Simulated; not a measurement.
Run report: LaO, single-point calculation

LaO (Pm-3m, 2 atoms in the cell), computed with DFT, PBE, plane waves, PAW, no spin polarisation.

The structure was built on a prototype by a generator; it need not be a known phase. The run did not end well. Figures and captions count atoms from 1; the log counts them from 0 in places.

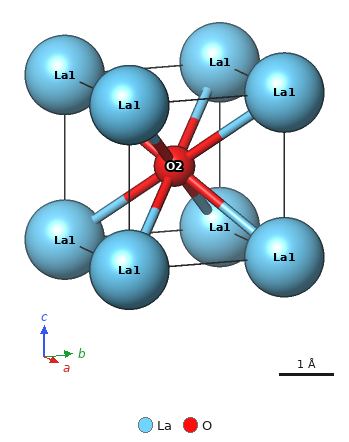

The input geometry (ball-and-stick view of the cell of the calculation, seen slightly off an axis; atoms are numbered from 1 in the order of the input). An atom can appear more than once, as a periodic image.

The input
```yaml
crystal:
  lattice:
    - [3.1601056253, 0.0, 0.0]
    - [0.0, 3.1601056253, 0.0]
    - [0.0, 0.0, 3.1601056253]
  atoms:
    - { symbol: La, position: [0.0, 0.0, 0.0] }
    - { symbol: O, position: [0.5, 0.5, 0.5] }
basis:
  ecutwfc: 420
  ecutrho_ratio: 4
kpoints:
  mp_grid: { grid: [12, 12, 12] }
hamiltonian:
  xc: pbe
scf:
  occupations: { method: gaussian, width: 0.05 }
  max_iter: 3
output:
  forces: true
  stress: true
```

Hardware: 2 threads of Arm Neoverse V2, 24 GiB of memory available, shared host.

Launch command:
```bash
dft run input.yaml --threads 2 --pin off --max-ram 2662MiB --backend cpu --events-out ev --progress --plain --runs-dir out
```

Log
```
Engine: dft, aarch64-unknown-linux-gnu
Pseudopotentials: kind: paw
Pseudopotential: La, paw, valence charge 11, recommended cutoff 420 eV (normal), La.paw
Pseudopotential: O, paw, valence charge 6, recommended cutoff 420 eV (normal), O.paw
Functional definition: PBE
  parameter kappa = 0.804
  parameter beta = 0.06672455060314922
  exchange = pbe_x(kappa = kappa, mu = beta*pi^2/3)
  correlation = pbe_c(beta = beta)
Crystal: 2 atoms, lattice volume = 31.558 Å³
Basis set: ecut = 420 eV, 619 PW (Γ), exchange–correlation on 48×48×48 points (8 copies of the dense FFT grid, shifted against one another)
Bands: 13, of which v1, the nominal top of the filled ones, is band 9 counted from 1 (8 counted from 0)
Symmetry: 48 space group operations
Space group: Pm-3m (ITA 221), of the structure as read, at distance tolerance 3.2e-5 Å
k-points: 84 of 1728
Non-local potential: La, projectors of the file, l = 0: 3, l = 1: 2, l = 2: 2, l = 3: 3
Non-local potential: O, projectors of the file, l = 0: 2, l = 1: 2, l = 2: 1
PAW form: soft (Blöchl's): semilocal exchange-correlation on the pseudo side does not see the compensation charge
PAW one-centre angular grid: La, 590 points (default); XC on 64 Gauss nodes
PAW one-centre angular grid: O, 110 points (default); XC on 64 Gauss nodes
Initial density: superposition of atomic densities (neutral atoms: chi_scale 0, normalization atom), corrected by the library's trained network
Initial wavefunctions: pseudopotential atomic-orbital guess
Functional: x = pbe(κ = 0.804, μ = 0.2195149727645171), c = pbe(β = 0.06672455060314922)
SCF iter   1: F=—  HF=-6819.573474 eV  |F-HF|=—  |Δ(HF+E_count)|=         —  Δρ=4.34e-3  dr2=3.45e-3  ethr=1.77e-3  ⟨swp⟩=1.0  Hψ=6384  notcnv=0
preconditioner: auto → none  [metal: Δε(μ)=0.014 eV  Ē_g=12.758 eV  σ=0.050 eV  W_gap=0.16  n_scr=6 (ndim 8)  ℏωp=25.6 eV  f_vac=0.000  D(μ)=1.87/eV (n_scr^D=18)  sad-step TF]
SCF iter   2: F=—  HF=-6819.574218 eV  |F-HF|=—  |Δ(HF+E_count)|=   7.43e-4  Δρ=2.48e-3  dr2=1.12e-3  ethr=2.03e-5  ⟨swp⟩=1.2  Hψ=3583  notcnv=0
SCF iter   3: F=—  HF=-6819.575119 eV  |F-HF|=—  |Δ(HF+E_count)|=   9.02e-4  Δρ=2.75e-3  dr2=2.26e-3  ethr=6.60e-6  ⟨swp⟩=1.0  Hψ=3358  notcnv=0
Error: did not converge after 3 iterations: dr2 = 2.26e-3 (threshold 1.00e-7), under the density mixer `msr1`, which `scf.mixing.algorithm: auto` chose by the deck's other keys (type `scf.mixing.algorithm: msr1` to keep it); raise `scf.max_iter`, which need not help a stalled SCF, or adjust the mixing (`scf.mixing`) or, under a smearing, its width (`scf.occupations.width`, in either direction: another width is another result); this SCF holds its density and magnetisation to the symmetry operations that it keeps, and cannot end on a state that breaks one of them: if the state sought breaks one, re-run with `crystal.symmetry.detect: false`, without `crystal.symmetry.time_reversal: true`, on a non-collinear deck whose state breaks time reversal, with `crystal.symmetry.time_reversal: false` beside it (there exact exchange or a DFT+U term alone can polarise the run; a magnetic state wants starting moments), where the deck allows it (that run may end on another state, and need not converge either); this run sums exchange and correlation on more points than the dense box has (`basis.xc_grid`), where a deck that converges on the dense box may not converge: try another level (where the key is left out runs that use forces, runs that use the stress, dielectric runs by a finite field, finite-displacement phonons, runs of phonons.displacement_patterns under a GGA or a meta-GGA, phonons by method: dfpt, dielectric runs by the response, runs on support functions, runs on PAW files under a meta-GGA or a hybrid on one, runs at kind: all_electron or under a hybrid on a GGA, runs under a text's formulas of a gradient, and runs on PAW files that evaluate rPW86 or Becke's exchange or LYP's correlation can take a finer level, which can go by the root key accuracy; a number is taken as typed), or, where it is served, `1`, the dense box, on which forces and the stress change with where the atoms sit on the grid; a lower level also moves a field's Born charges, by the response (dielectric, § Limitations, in the input reference) or by a finite field; under a meta-GGA, try another mixer (`scf.mixing.algorithm: anderson` or `broyden`); mind that the stability of the state on which such a run converges can go unchecked at the default of `scf.lower_state_search`; see `basis.xc_grid`, Limitations — the other mixer that `auto` picks from is left to try (`scf.mixing.algorithm: broyden`); it can need more iterations, either can converge an SCF that the other leaves open, and the two can end on different states; the input reference at `scf.mixing.algorithm` says more, and from which start to try it
```

What the run reported

| quantity | value |
| --- | --- |
| outcome | not converged |
| space group (tolerance 0.01 Å) | Pm-3m (221) |
| wall time | 0.64 s (CPU time 1.2 s) |
| peak memory | 0.29 GiB |

This input holds a deliberate fault: too few SCF iterations. The cap is below what the field needs. The run did not converge: “did not converge after 3 iterations: dr2 = 2.26e-3 (threshold 1.00e-7), under the density mixer `msr1`, which `scf.mixing.algorithm: auto` chose by the deck's other keys (type `scf.mixing.algorithm: msr1` to keep it) …” Its last values are not results.
